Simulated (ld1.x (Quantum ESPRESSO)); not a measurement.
# La: generating and testing a TM potential

Task: generate the file, and judge it by its errors in other configurations, its logarithmic derivatives, its ghosts and its cutoff.

Method: ld1.x (Quantum ESPRESSO) 7.5, PBE, scalar-relativistic.

## (1) The atom and the settings

The settings as typed:

* element: lanthanum (La, Z = 57)
* type: norm-conserving Troullier–Martins (Kleinman–Bylander form)
* frozen core: [Kr] 4d10 5s2
* valence charge: 9
* reference configuration: 4f0 5p6 5d1 6s2 6p0
* partial waves: 6s (bound): rc 2.80 bohr; 5d (bound): rc 2.75 bohr; 4f (bound, empty): rc 0.85 bohr; 5p (bound): rc 2.80 bohr
* local potential: the p channel
* core correction: a·sin(br)/r model core, default radius (core density twice the valence density)

The nodes and maxima of the atom's own shells, from an earlier all-electron run, set the scale for the radii.

All-electron outer shells of the reference configuration (PBE, scalar-relativistic, ld1.x):

| shell | level (eV) | outermost node (bohr) | outermost maximum (bohr) |
| --- | --- | --- | --- |
| 4d | -103.85 | 0.32 | 0.68 |
| 5s | -38.92 | 0.77 | 1.41 |
| 5p | -22.40 | 0.83 | 1.58 |
| 4f | -4.35 | – | 0.75 |
| 6s | -3.68 | 1.86 | 3.84 |
| 5d | -3.09 | 0.95 | 2.21 |
| 6p | -1.35 | 2.21 | 4.93 |

## (2) Generating the potential

La.in reads:

```
 &input
   title='La', zed=57., rel=1, dft='PBE', iswitch=3,
   config='[Xe] 4f0 5d1 6s2 6p0',
   nld=4, rlderiv=3.05, eminld=-4.0, emaxld=5.0, deld=0.02
 /
 &inputp
   pseudotype=2, tm=.true., lloc=1,
   nlcc=.true.,
   file_pseudopw='La.UPF', file_wfcaegen='ae.wfc', file_wfcncgen='nc.wfc', file_beta='beta', file_chi='chi'
 /
4
6S  1  0   2.00   0.00  2.80  2.80  0.0
5D  3  2   1.00   0.00  2.75  2.75  0.0
4F  4  3   0.00   0.00  0.85  0.85  0.0
5P  2  1   6.00   0.00  2.80  2.80  0.0
 &test
   configts(1)='4f0 5p6 5d1 6s2 6p0'
 /
```

On the command line:

```sh
$ ld1.x < La.in > La.out
```

The output, La.out (without the banner and most projector matrices):

```text
     Program LD1 v.7.5
     --------------------------- All-electron run ----------------------------

     La
     scalar relativistic calculation

     atomic number is 57.00
     dft =PBE   lsd =0 sic =0 latt =0  beta=0.20 tr2=1.0E-14
     Exchange-correlation= PBE
                           (   1   4   3   4   0   0   0)
     mesh =1253 r(mesh) = 100.17801 a.u. xmin = -7.00 dx = 0.01250
     1 Ry =  13.60569312 eV, c = 137.03599908

     n l     nl                  e(Ry)          e(Ha)          e(eV)
     1 0     1S 1( 2.00)     -2848.2624     -1424.1312    -38752.5841
     2 0     2S 1( 2.00)      -453.4136      -226.7068     -6169.0067
     2 1     2P 1( 6.00)      -406.3601      -203.1801     -5528.8112
     3 0     3S 1( 2.00)       -96.9800       -48.4900     -1319.4804
     3 1     3P 1( 6.00)       -81.9569       -40.9784     -1115.0800
     4 0     4S 1( 2.00)       -19.5843        -9.7922      -266.4581
     4 1     4P 1( 6.00)       -14.6996        -7.3498      -199.9978
     3 2     3D 1(10.00)       -60.3798       -30.1899      -821.5086
     5 0     5S 1( 2.00)        -2.8608        -1.4304       -38.9238
     5 1     5P 1( 6.00)        -1.6464        -0.8232       -22.4001
     4 2     4D 1(10.00)        -7.6327        -3.8164      -103.8486
     4 3     4F 1( 0.00)        -0.3194        -0.1597        -4.3451
     5 2     5D 1( 1.00)        -0.2271        -0.1136        -3.0902
     6 0     6S 1( 2.00)        -0.2704        -0.1352        -3.6794
     6 1     6P 1( 0.00)        -0.0994        -0.0497        -1.3518

     final scf error:  7.1E-15 reached in  24 iterations

     Etot =  -16986.577802 Ry,   -8493.288901 Ha, -231114.164786 eV

     Ekin =   17968.644727 Ry,    8984.322364 Ha,  244475.865997 eV
     Encl =  -41108.807198 Ry,  -20554.403599 Ha, -559313.815392 eV
     Eh   =    6559.768131 Ry,    3279.884065 Ha,   89250.192145 eV
     Exc  =    -406.183462 Ry,    -203.091731 Ha,   -5526.407536 eV

     normalization and overlap integrals

     s(1S/1S) =  1.000000  <r> =   0.0251  <r2> =    0.0009  r(max) =   0.0161
     s(2S/2S) =  1.000000  <r> =   0.1074  <r2> =    0.0136  r(max) =   0.0914
     s(2P/2P) =  1.000000  <r> =   0.0942  <r2> =    0.0108  r(max) =   0.0729
     s(3S/3S) =  1.000000  <r> =   0.2852  <r2> =    0.0929  r(max) =   0.2610
     s(3P/3P) =  1.000000  <r> =   0.2832  <r2> =    0.0930  r(max) =   0.2546
     s(4S/4S) =  1.000000  <r> =   0.6542  <r2> =    0.4827  r(max) =   0.6108
     s(4P/4P) =  1.000000  <r> =   0.6931  <r2> =    0.5459  r(max) =   0.6341
     s(3D/3D) =  1.000000  <r> =   0.2600  <r2> =    0.0797  r(max) =   0.2111
     s(5S/5S) =  1.000000  <r> =   1.5570  <r2> =    2.7222  r(max) =   1.4112
     s(5P/5P) =  1.000000  <r> =   1.8039  <r2> =    3.6867  r(max) =   1.5792
     s(4D/4D) =  1.000000  <r> =   0.7675  <r2> =    0.6831  r(max) =   0.6750
     s(4F/4F) =  1.000000  <r> =   1.1808  <r2> =    1.8762  r(max) =   0.7460
     s(5D/5D) =  1.000000  <r> =   3.0007  <r2> =   10.8668  r(max) =   2.2132
     s(6S/6S) =  1.000000  <r> =   4.4227  <r2> =   22.1303  r(max) =   3.8361
     s(6P/6P) =  1.000000  <r> =   5.9851  <r2> =   41.0268  r(max) =   4.9256

     ------------------------ End of All-electron run ------------------------

     --------------------- Generating NC pseudopotential ---------------------

      Generating local pot.: lloc=1, matching radius rcloc =   2.8000

      Computing core charge for nlcc:

       r > 1.23 : true rho core
       r < 1.23 : rho core = a sin(br)/r    a=   9.90  b=   2.13

      Integrated core pseudo-charge :   8.44

      Wfc   6S  rcut= 2.807  Using Troullier-Martins method

      Wfc   5D  rcut= 2.737  Using Troullier-Martins method

      Wfc   4F  rcut= 0.845  Using Troullier-Martins method

     ------------------- End of pseudopotential generation -------------------

     [... the all-electron block is printed once more ...]


     Computing logarithmic derivative in   3.04414

       Warning: n=3, l=1 expected 1 nodes, found 0
       Setting wfc to zero for this iteration
       (This warning will only be printed once per wavefunction)

     Computing logarithmic derivative in   3.04414
     Computing the partial wave expansion
     R is outside the sphere for l=    0 j= 0.00
       no projector for channel:   1
     R is outside the sphere for l=    2 j= 0.00
     R is outside the sphere for l=    3 j= 0.00

     ---------------------- Testing the pseudopotential ----------------------

     La
     scalar relativistic calculation

     atomic number is 57.00   valence charge is  9.00
     dft =PBE   lsd =0 sic =0 latt =0  beta=0.20 tr2=1.0E-14
     mesh =1253 r(mesh) = 100.17801 xmin = -7.00 dx = 0.01250

     n l     nl             e AE (Ry)        e PS (Ry)    De AE-PS (Ry)
     4 3     4F   1( 0.00)       -0.31936       -0.31886       -0.00050
     2 1     5P   1( 6.00)       -1.64638       -1.64638        0.00000
     3 2     5D   1( 1.00)       -0.22713       -0.22713        0.00000
     1 0     6S   1( 2.00)       -0.27043       -0.27043       -0.00000
     3 1     6P   1( 0.00)       -0.09935       -0.09935        0.00000

     eps = 7.3E-15  iter = 22

     Etot =  -16986.577802 Ry,   -8493.288901 Ha, -231114.164786 eV
     Etotps =   -51.652275 Ry,     -25.826137 Ha,    -702.765002 eV

     Ekin =      12.348492 Ry,       6.174246 Ha,     168.009789 eV
     Encl =     -75.788341 Ry,     -37.894170 Ha,   -1031.152905 eV
     Ehrt =      30.630120 Ry,      15.315060 Ha,     416.744013 eV
     Ecxc =     -19.440602 Ry,      -9.720301 Ha,    -264.502868 eV
     (Ecc =     -11.494580 Ry,      -5.747290 Ha,    -156.391723 eV)
     Epseu=       0.598056 Ry,       0.299028 Ha,       8.136969 eV

     ---------------------- End of pseudopotential test ----------------------
```

It took 4.5 s on 1 thread of Intel Xeon 6975P-C, shared host. (Generation and the later configuration tests together.)

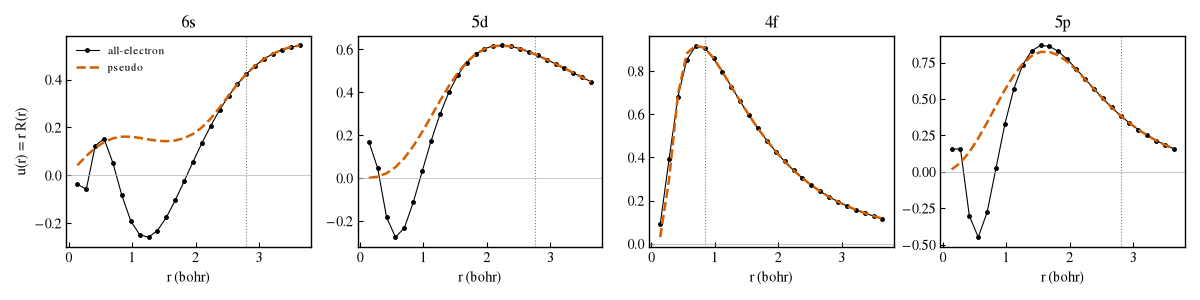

Bound waves of the atom and their pseudo partners (6s, 5d, 4f, 5p), with the matching radii dotted. The curves join 26 sampled radii, too few to resolve the innermost nodes.

(Part 1 of 2 ends here.)
